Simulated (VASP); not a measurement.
# YbAl3: structure and properties in VASP, part 5 of 11

Wanted: the relaxed cell of YbAl3 and its properties. The start is a computed cell from the Materials Project.

VASP 6.6.1, plane waves and PAW; the level of theory is named at each step.

Still holding for the runs below: The k-mesh is coarse for a metal. DFT+U on an f shell has many metastable occupations, and no search among them was made.

So far. Step 5 (Magnetic order: antiferromagnetic, q = (1/2, 1/2, 0)): The energy lies -5.9 meV an atom from the first pattern, a difference of sampling, since both runs hold the same state. The moments fall under 0.1 μB, and the mesh shows no gap. Step 6 (The orders side by side): All patterns lost their moments. Runs that ended non-magnetic differ by up to 6.4 meV an atom among themselves, which is the error from the unlike meshes of the cells. The session goes on with moments started at or near zero.

## Step 7: Relaxing cell and atoms (PBEsol + U)

This step: PBEsol, DFT+U (Yb f 5 eV), zero-moment start; plane waves and PAW (Yb, Al) (VASP 6.6.1).

System of this step: YbAl3. Symmetry: Pm-3m, No. 221, cubic system. Conventional cell: a = 4.292 Å, b = 4.292 Å, c = 4.292 Å, α = 90.00°, β = 90.00°, γ = 90.00°. Nearest to Yb lie 12 Al at 3.03 Å. Nearest to Al lie 4 Yb at 3.03 Å and 8 Al at 3.03 Å. Farther neighbours are not listed.

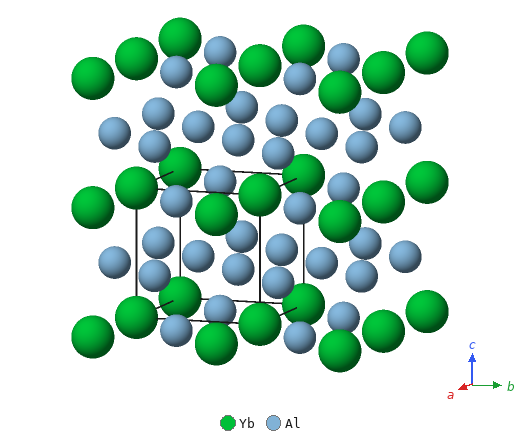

The cell of this step (ytterbium green, aluminium light blue). 2×2×2 cells are drawn. Some periodic images of atoms are drawn too.

The start need not lie at this functional's minimum. ISIF = 3 frees volume, shape and positions, and EDIFFG sets the threshold on forces and stress at which the search stops.

The input, INCAR:

```
SYSTEM = YbAl3
PREC = Accurate
ENCUT = 450
EDIFF = 1E-06
NELM = 150
ISMEAR = 1
SIGMA = 0.2
LREAL = .FALSE.
ALGO = Normal
GGA = PS
NBANDS = 24
ISPIN = 2
MAGMOM = 0 -0 -0 -0
LDAU = .TRUE.
LDAUTYPE = 2
LDAUL = 3 -1
LDAUU = 5 0
LDAUJ = 0 0
LDAUPRINT = 1
LASPH = .TRUE.
LMAXMIX = 6
AMIX = 0.2
BMIX = 1E-04
AMIX_MAG = 0.8
BMIX_MAG = 1E-04
LORBIT = 11
LWAVE = .FALSE.
LCHARG = .FALSE.
KPAR = 8
IBRION = 2
NSW = 60
ISIF = 3
EDIFFG = -0.01
```

The input, POSCAR:

```
YbAl3
1.0
    4.2921000000      0.0000000000      0.0000000000
    0.0000000000      4.2921000000      0.0000000000
    0.0000000000      0.0000000000      4.2921000000
Yb Al
1 3
Direct
    0.0000000000      0.0000000000      0.0000000000
    0.0000000000      0.5000000000      0.5000000000
    0.5000000000      0.5000000000      0.0000000000
    0.5000000000      0.0000000000      0.5000000000
```

The input, KPOINTS:

```
Automatic mesh
0
Gamma
5 5 5
0 0 0
```

The projector-augmented-wave data sets are Yb and Al (PBE family, release 64).

Launch:

```bash
$ mpirun -np 8 vasp_std
```

The program printed:

```text
[banner, memory and clock lines left out]
running    8 mpi-ranks, on    1 nodes
 distrk:  each k-point on    1 cores,    8 groups
 distr:  one band on    1 cores,    1 groups

 POSCAR found type information on POSCAR YbAl
 POSCAR found :  2 types and       4 ions
 [... a notice as in an earlier step ...]

 [... a notice as in an earlier step ...]

 LDA part: xc-table for (Slater+PW92), standard interpolation
 POSCAR, INCAR and KPOINTS ok, starting setup
 FFT: planning ... GRIDC
 FFT: planning ... GRID_SOFT
 FFT: planning ... GRID
 WAVECAR not read
 entering main loop
       N       E                     dE             d eps       ncg     rms          rms(c)
DAV:   1     0.152470528679E+03    0.15247E+03   -0.10272E+04  1432   0.710E+03
DAV:   2     0.576041898268E+01   -0.14671E+03   -0.13879E+03  1344   0.752E+02
DAV:   3    -0.137448717872E+02   -0.19505E+02   -0.19178E+02  1432   0.113E+02
DAV:   4    -0.164070640327E+02   -0.26622E+01   -0.26552E+01  1728   0.351E+01
DAV:   5    -0.169579550950E+02   -0.55089E+00   -0.55050E+00  1616   0.129E+01    0.318E+01
DAV:   6    -0.166711061814E+02    0.28685E+00   -0.16338E+00  1512   0.720E+01    0.250E+01
DAV:   7    -0.166786639519E+02   -0.75578E-02   -0.11083E+00  1352   0.635E+01    0.182E+01
DAV:   8    -0.165618811646E+02    0.11678E+00   -0.43071E-01  1736   0.330E+01    0.377E+00
DAV:   9    -0.165505225614E+02    0.11359E-01   -0.10206E-01  1576   0.491E+00    0.141E+00
DAV:  10    -0.165461740389E+02    0.43485E-02   -0.24036E-02  1592   0.193E+00    0.544E-01
DAV:  11    -0.165463911029E+02   -0.21706E-03   -0.20732E-03  1664   0.153E+00    0.492E-01
DAV:  12    -0.165463816342E+02    0.94688E-05   -0.88526E-04  1624   0.181E+00    0.319E-01
DAV:  13    -0.165463654531E+02    0.16181E-04   -0.64577E-04  1512   0.164E+00    0.125E-01
DAV:  14    -0.165463462116E+02    0.19241E-04   -0.12709E-04  1664   0.643E-01    0.663E-02
DAV:  15    -0.165463484731E+02   -0.22615E-05   -0.38313E-05  1800   0.543E-02    0.544E-02
DAV:  16    -0.165463489576E+02   -0.48448E-06   -0.61235E-07   952   0.347E-02
   1 F= -.16546349E+02 E0= -.16546062E+02  d E =-.165463E+02  mag=     0.0000
 curvature:   0.00 expect dE= 0.000E+00 dE for cont linesearch  0.000E+00
 trial: gam= 0.00000 g(F)=  0.000E+00 g(S)=  0.150E+00 ort = 0.000E+00 (trialstep = 0.100E+01)
 search vector abs. value=  0.150E+00
 bond charge predicted
       N       E                     dE             d eps       ncg     rms          rms(c)
DAV:   1    -0.475382050637E+02   -0.30992E+02   -0.64073E+01  1472   0.355E+02    0.197E+02
DAV:   2    -0.134140852923E+03   -0.86603E+02   -0.10010E+03  1192   0.256E+03    0.226E+03
DAV:   3    -0.165901155266E+03   -0.31760E+02   -0.18947E+02  1320   0.866E+01    0.308E+03
DAV:   4    -0.136286982539E+03    0.29614E+02   -0.18801E+01  1320   0.354E+01    0.258E+03
DAV:   5    -0.554593729735E+02    0.80828E+02   -0.86934E+01  1360   0.584E+01    0.534E+02
DAV:   6    -0.368312289889E+02    0.18628E+02   -0.16872E+01  1368   0.392E+01    0.448E+02
DAV:   7    -0.299751225732E+02    0.68561E+01   -0.10354E+01  1880   0.292E+01    0.426E+01
DAV:   8    -0.234585783411E+02    0.65165E+01   -0.49519E+00  1256   0.311E+01    0.300E+01
DAV:   9    -0.187523313574E+02    0.47062E+01   -0.75799E+00  1504   0.494E+01    0.498E+01
DAV:  10    -0.178290996729E+02    0.92323E+00   -0.15724E+00  1848   0.408E+01    0.666E+01
DAV:  11    -0.179620372549E+02   -0.13294E+00   -0.23318E-01  1696   0.763E+00    0.694E+01
DAV:  12    -0.179040734275E+02    0.57964E-01   -0.18982E-02  1736   0.250E+00    0.655E+01
DAV:  13    -0.167107274654E+02    0.11933E+01   -0.22918E+00  1280   0.914E+01    0.302E+01
DAV:  14    -0.166267945788E+02    0.83933E-01   -0.71589E-01  1768   0.367E+01    0.244E+01
DAV:  15    -0.166099368887E+02    0.16858E-01   -0.21193E-01  1672   0.263E+01    0.283E+01
DAV:  16    -0.166019963495E+02    0.79405E-02   -0.10060E-01  1416   0.242E+01    0.193E+01
DAV:  17    -0.166015660957E+02    0.43025E-03   -0.39950E-02  1696   0.113E+01    0.216E+01
DAV:  18    -0.166055987367E+02   -0.40326E-02   -0.17942E-02  1728   0.157E+00    0.218E+01
DAV:  19    -0.166073502448E+02   -0.17515E-02   -0.19683E-03  1560   0.467E-01    0.230E+01
DAV:  20    -0.166066852262E+02    0.66502E-03   -0.38661E-03  1504   0.373E+00    0.227E+01
DAV:  21    -0.166059232082E+02    0.76202E-03   -0.78892E-04  1680   0.665E-01    0.204E+01
DAV:  22    -0.166054115972E+02    0.51161E-03   -0.70566E-04  1744   0.963E-01    0.179E+01
DAV:  23    -0.166050818823E+02    0.32971E-03   -0.84305E-04  1632   0.359E-01    0.151E+01
DAV:  24    -0.166051179878E+02   -0.36106E-04   -0.23492E-04  1584   0.101E+00    0.138E+01
DAV:  25    -0.166049036206E+02    0.21437E-03   -0.15487E-04  1432   0.897E-01    0.992E+00
DAV:  26    -0.166049696349E+02   -0.66014E-04   -0.23192E-05  1752   0.143E-01    0.776E+00
DAV:  27    -0.166048931681E+02    0.76467E-04   -0.10588E-04  1568   0.221E-01    0.514E+00
DAV:  28    -0.166047817805E+02    0.11139E-03   -0.19362E-04  1560   0.645E-01    0.243E+00
DAV:  29    -0.166047147168E+02    0.67064E-04   -0.17781E-04  1720   0.397E-01    0.733E-01
DAV:  30    -0.166047074676E+02    0.72492E-05   -0.69417E-05  1392   0.446E-01    0.487E-01
DAV:  31    -0.166046830736E+02    0.24394E-04   -0.72394E-05  1520   0.105E-01    0.873E-01
DAV:  32    -0.166046990279E+02   -0.15954E-04   -0.37703E-05  1488   0.281E-01    0.109E+00
DAV:  33    -0.166046509710E+02    0.48057E-04   -0.83783E-05  1544   0.529E-01    0.578E-01
DAV:  34    -0.166046572453E+02   -0.62743E-05   -0.34232E-05  1416   0.333E-02    0.336E-01
DAV:  35    -0.166046550344E+02    0.22109E-05   -0.13984E-06   904   0.499E-02    0.298E-01
DAV:  36    -0.166046532683E+02    0.17661E-05   -0.10715E-05  1448   0.202E-01    0.888E-02
DAV:  37    -0.166046520208E+02    0.12475E-05   -0.41847E-06  1232   0.602E-02    0.567E-02
DAV:  38    -0.166046523035E+02   -0.28265E-06   -0.85178E-07   696   0.381E-02
   2 F= -.16604652E+02 E0= -.16605582E+02  d E =-.583033E-01  mag=     0.0000
[...]
3 F= -.16607056E+02 E0= -.16607732E+02  d E =-.607068E-01  mag=     0.0000
[...]
4 F= -.16607019E+02 E0= -.16607791E+02  d E =-.606700E-01  mag=    -0.0000
 curvature:  -0.22 expect dE=-0.599E-03 dE for cont linesearch -0.599E-03
 ZBRENT: interpolating
 opt :   0.8434  next Energy=   -16.607349 (dE=-0.610E-01)
 bond charge predicted
       N       E                     dE             d eps       ncg     rms          rms(c)
DAV:   1    -0.166188441534E+02   -0.11825E-01   -0.50586E-02  1448   0.118E+01    0.173E+00
DAV:   2    -0.166140392370E+02    0.48049E-02   -0.86827E-02  1344   0.221E+01    0.934E-01
DAV:   3    -0.166082441533E+02    0.57951E-02   -0.23847E-02  1264   0.113E+01    0.452E-01
DAV:   4    -0.166071923090E+02    0.10518E-02   -0.24023E-03  1720   0.235E+00    0.169E-01
DAV:   5    -0.166071788764E+02    0.13433E-04   -0.45389E-04  1584   0.215E-01    0.120E-01
DAV:   6    -0.166071210982E+02    0.57778E-04   -0.30368E-04  1768   0.928E-02    0.116E-01
DAV:   7    -0.166071335611E+02   -0.12463E-04   -0.47516E-05  1616   0.668E-02    0.849E-02
DAV:   8    -0.166071526439E+02   -0.19083E-04   -0.10032E-04  1744   0.886E-02    0.530E-02
DAV:   9    -0.166071585979E+02   -0.59540E-05   -0.14601E-05  1496   0.447E-02    0.249E-02
DAV:  10    -0.166071589871E+02   -0.38922E-06   -0.19582E-06  1000   0.990E-03
   5 F= -.16607159E+02 E0= -.16607888E+02  d E =-.608100E-01  mag=     0.0000
 curvature:  -0.12 expect dE=-0.228E-06 dE for cont linesearch -0.228E-06
 trial: gam=-0.00351 g(F)=  0.277E-65 g(S)=  0.186E-05 ort = 0.528E-03 (trialstep = 0.969E+00)
 search vector abs. value=  0.123E-09
 reached required accuracy - stopping structural energy minimisation
```

The job ended after 78 s (8 MPI ranks of Intel Xeon 6975P-C (Granite Rapids), shared host; peak memory 1.9 GiB).

OUTCAR, selected parts (step 7):

```text
   k-points           NKPTS =     10   k-points in BZ     NKDIM =     10   number of bands    NBANDS=     24

   NELECT =      33.0000    total number of electrons

atom =   1  type =  1  l = 3

 onsite density matrix

spin component  1

  0.9770  0.0000  0.0034 -0.0000  0.0000 -0.0000 -0.0000
  0.0000  0.9684 -0.0000  0.0000 -0.0000  0.0000 -0.0000
  0.0034 -0.0000  0.9752  0.0000  0.0000 -0.0000 -0.0000
 -0.0000  0.0000  0.0000  0.9796  0.0000 -0.0000  0.0000
  0.0000 -0.0000  0.0000  0.0000  0.9752 -0.0000 -0.0034
 -0.0000  0.0000 -0.0000 -0.0000 -0.0000  0.9725 -0.0000
 -0.0000 -0.0000 -0.0000  0.0000 -0.0034 -0.0000  0.9770

spin component  2

 occupancies and eigenvectors

  o =  0.9684  v = -0.0000  1.0000  0.0000  0.0000  0.0000  0.0000  0.0000  0.0000  0.0000  0.0000  0.0000  0.0000  0.0000  0.0000      0.0000  0.0000  0.0000  0.0000  0.0000  0.0000  0.0000  0.0000  0.0000  0.0000  0.0000  0.0000  0.0000  0.0000
  o =  0.9684  v =  0.0000  0.0000  0.0000  0.0000  0.0000  0.0000  0.0000 -0.0000  1.0000  0.0000  0.0000  0.0000  0.0000  0.0000      0.0000  0.0000  0.0000  0.0000  0.0000  0.0000  0.0000  0.0000  0.0000  0.0000  0.0000  0.0000  0.0000  0.0000
  o =  0.9725  v =  0.0008 -0.0000 -0.0010 -0.0000  0.1475  0.9824  0.1142  0.0000  0.0000  0.0000  0.0000  0.0000  0.0000  0.0000      0.0000  0.0000  0.0000  0.0000  0.0000  0.0000  0.0000  0.0000  0.0000  0.0000  0.0000  0.0000  0.0000  0.0000
  o =  0.9725  v =  0.0027 -0.0000 -0.0034 -0.0000  0.7767 -0.1865  0.6016  0.0000  0.0000  0.0000  0.0000  0.0000  0.0000  0.0000      0.0000  0.0000  0.0000  0.0000  0.0000  0.0000  0.0000  0.0000  0.0000  0.0000  0.0000  0.0000  0.0000  0.0000
  o =  0.9725  v =  0.6124  0.0000 -0.7906  0.0000 -0.0035 -0.0004 -0.0027  0.0000  0.0000  0.0000  0.0000  0.0000  0.0000  0.0000      0.0000  0.0000  0.0000  0.0000  0.0000  0.0000  0.0000  0.0000  0.0000  0.0000  0.0000  0.0000  0.0000  0.0000
  o =  0.9725  v =  0.0000  0.0000  0.0000  0.0000  0.0000  0.0000  0.0000  0.0008 -0.0000 -0.0010 -0.0000  0.2029  0.9665  0.1572      0.0000  0.0000  0.0000  0.0000  0.0000  0.0000  0.0000  0.0000  0.0000  0.0000  0.0000  0.0000  0.0000  0.0000
  o =  0.9725  v =  0.0000  0.0000  0.0000  0.0000  0.0000  0.0000  0.0000  0.0021 -0.0000 -0.0027 -0.0000  0.7641 -0.2567  0.5918      0.0000  0.0000  0.0000  0.0000  0.0000  0.0000  0.0000  0.0000  0.0000  0.0000  0.0000  0.0000  0.0000  0.0000
  o =  0.9725  v =  0.0000  0.0000  0.0000  0.0000  0.0000  0.0000  0.0000  0.6124  0.0000 -0.7906 -0.0000 -0.0029 -0.0003 -0.0022      0.0000  0.0000  0.0000  0.0000  0.0000  0.0000  0.0000  0.0000  0.0000  0.0000  0.0000  0.0000  0.0000  0.0000
  o =  0.9796  v =  0.0116  0.0000  0.0090 -0.9937 -0.0679 -0.0000  0.0877  0.0000  0.0000  0.0000  0.0000  0.0000  0.0000  0.0000      0.0000  0.0000  0.0000  0.0000  0.0000  0.0000  0.0000  0.0000  0.0000  0.0000  0.0000  0.0000  0.0000  0.0000
  o =  0.9796  v =  0.7895 -0.0000  0.6116  0.0092  0.0309 -0.0000 -0.0399  0.0000  0.0000  0.0000  0.0000  0.0000  0.0000  0.0000      0.0000  0.0000  0.0000  0.0000  0.0000  0.0000  0.0000  0.0000  0.0000  0.0000  0.0000  0.0000  0.0000  0.0000
  o =  0.9796  v =  0.0389  0.0000  0.0301  0.1115 -0.6078  0.0000  0.7847  0.0000  0.0000  0.0000  0.0000  0.0000  0.0000  0.0000      0.0000  0.0000  0.0000  0.0000  0.0000  0.0000  0.0000  0.0000  0.0000  0.0000  0.0000  0.0000  0.0000  0.0000
  o =  0.9796  v =  0.0000  0.0000  0.0000  0.0000  0.0000  0.0000  0.0000 -0.0177  0.0000 -0.0137 -0.9997  0.0080 -0.0000 -0.0103      0.0000  0.0000  0.0000  0.0000  0.0000  0.0000  0.0000  0.0000  0.0000  0.0000  0.0000  0.0000  0.0000  0.0000
  o =  0.9796  v =  0.0000  0.0000  0.0000  0.0000  0.0000  0.0000  0.0000 -0.0169 -0.0000 -0.0131  0.0135  0.6122 -0.0000 -0.7903      0.0000  0.0000  0.0000  0.0000  0.0000  0.0000  0.0000  0.0000  0.0000  0.0000  0.0000  0.0000  0.0000  0.0000
  o =  0.9796  v =  0.0000  0.0000  0.0000  0.0000  0.0000  0.0000  0.0000  0.7902 -0.0000  0.6121 -0.0222  0.0133 -0.0000 -0.0171      0.0000  0.0000  0.0000  0.0000  0.0000  0.0000  0.0000  0.0000  0.0000  0.0000  0.0000  0.0000  0.0000  0.0000

 E-fermi :   5.6162

 spin component 1
 k-point     1 :       0.0000    0.0000    0.0000
  band No.  band energies     occupation
    ...
     13       4.5819      1.00000
     14       4.6685      1.00000
     15       5.0493      1.00023
     16       5.0493      1.00023
     17       5.0493      1.00023
     18       7.3613     -0.00000
     19       8.6548     -0.00000
     20       8.6548     -0.00000
     21       8.6548     -0.00000
     22      10.7816      0.00000
    ...

 k-point     2 :       0.2000    0.0000    0.0000
  band No.  band energies     occupation
    ...
     12       4.5868      1.00000
     13       4.5901      1.00000
     14       4.6616      1.00000
     15       4.9616      1.00002
     16       4.9616      1.00002
     17       5.6481      0.36695
     18       7.9644     -0.00000
     19       7.9644     -0.00000
     20       8.8043     -0.00000
     21       8.8332     -0.00000
    ...

  Total       -0.0071682     -0.0071682     -0.0071682     -0.0000000     -0.0000000     -0.0000000
  in kB       -0.1546642     -0.1546642     -0.1546642     -0.0000000     -0.0000000     -0.0000000
  external PRESSURE =      -0.1546642 kB  Pullay stress =       0.0000000 kB

 POSITION                                       TOTAL-FORCE (eV/Angst)
 -----------------------------------------------------------------------------------
      0.00000      0.00000      0.00000        -0.000000     -0.000000      0.000000
      0.00000      2.10159      2.10159         0.000000      0.000000      0.000000
      2.10159      2.10159     -0.00000         0.000000      0.000000      0.000000
      2.10159      0.00000      2.10159         0.000000      0.000000      0.000000
 -----------------------------------------------------------------------------------
    total drift:                               -0.000000      0.000000     -0.000000

  FREE ENERGIE OF THE ION-ELECTRON SYSTEM (eV)
  ---------------------------------------------------
  free  energy   TOTEN  =       -16.6071589871 eV

  energy  without entropy=      -16.6093448384  energy(sigma->0) =      -16.60788760

 reached required accuracy - stopping structural energy minimisation

 magnetization (x)
# of ion       s       p       d       f       tot
--------------------------------------------------
    1       -0.000   0.000   0.000  -0.000   0.000
    2        0.000   0.000   0.000   0.000   0.000
    3        0.000   0.000   0.000   0.000   0.000
    4        0.000   0.000   0.000   0.000   0.000
--------------------------------------------------
tot         -0.000   0.000   0.000  -0.000   0.000

[... 6 parts as in an earlier step ...]

[... 15 further parts left out ...]
```

CONTCAR:

```
YbAl3
   1.00000000000000
     4.2031785022108901   -0.0000000000000000   -0.0000000000000000
     0.0000000000000000    4.2031785022108901   -0.0000000000000000
     0.0000000000000000    0.0000000000000000    4.2031785022108901
  Yb              Al
     1     3
Direct
     0.0000000000000000    0.0000000000000000    0.0000000000000000
     0.0000000000000000    0.5000000000000000    0.5000000000000000
     0.5000000000000000    0.5000000000000000    0.0000000000000000
     0.5000000000000000    0.0000000000000000    0.5000000000000000
```

This run allows spin, but its moments start at zero, where symmetry between the spins tends to hold them. Its electron count is odd, so without a moment it is a metal by construction. The run keeps the 48 symmetry operations of its start, so it cannot find a distortion of lower symmetry.

Step by step:

```csv
step,energy less that of the first step (eV),largest force (eV/Å),pressure (GPa),volume (Å³)
1,0.0000,0.0000,-4.13,79.07
2,-0.0583,0.0000,1.24,73.38
3,-0.0607,0.0000,-0.72,74.48
4,-0.0607,0.0000,0.59,74.07
5,-0.0608,0.0000,-0.02,74.26
```

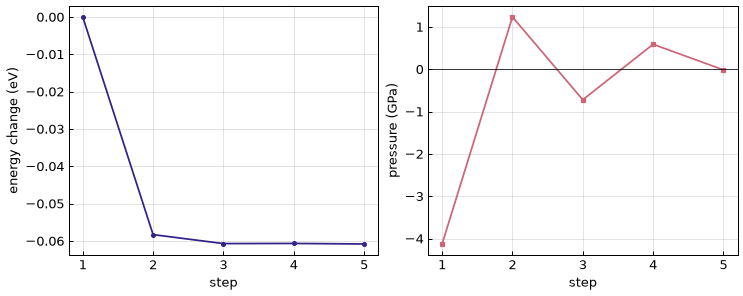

Energy and pressure along the relaxation.

```csv
"conventional cell, symmetrised",before,after,change
a (Å),4.292,4.203,-2.1 %
b (Å),4.292,4.203,-2.1 %
c (Å),4.292,4.203,-2.1 %
volume (Å³/atom),19.77,18.56,-6.1 %
```

Final coordinates:

```xyz
4
Lattice="4.2032 0.0000 0.0000 0.0000 4.2032 0.0000 0.0000 0.0000 4.2032" Properties=species:S:1:pos:R:3 pbc="T T T"
Yb    0.0000    0.0000    0.0000
Al    0.0000    2.1016    2.1016
Al    2.1016    2.1016    0.0000
Al    2.1016    0.0000    2.1016
```

This step gave:

```
electrons                       : 33
bands                           : 24
irreducible k-points            : 10
symmetry operations             : 48
free energy (TOTEN)             : -16.61 eV
energy at zero smearing         : -16.61 eV
Fermi energy                    : 5.616 eV
pressure                        : -0.01547 GPa
SCF cycles over all ionic steps : 90
```

It ends with forces that vanish by symmetry and a pressure of -0.02 GPa.

[end of part 5 of 11]

[Lines on the potential files, build, host, timing and source positions are cut from VASP's logs without a mark.]

[Logs are printed without paths, hosts, clocks, repeated set-up lines and the standing remarks that a program may print on its own settings, such as how far it seeks lower states.]

[Hosts, paths, dates, database ids (printed as entryN), source tags and the programs' standing remarks are cut or masked in the printed files.]

[A measured line is paired with the nearest computed mode of its activity, which favours agreement.]

[In band tables of VASP the shares of atoms and orbitals are scaled to a sum of 1 inside the atoms' spheres.]
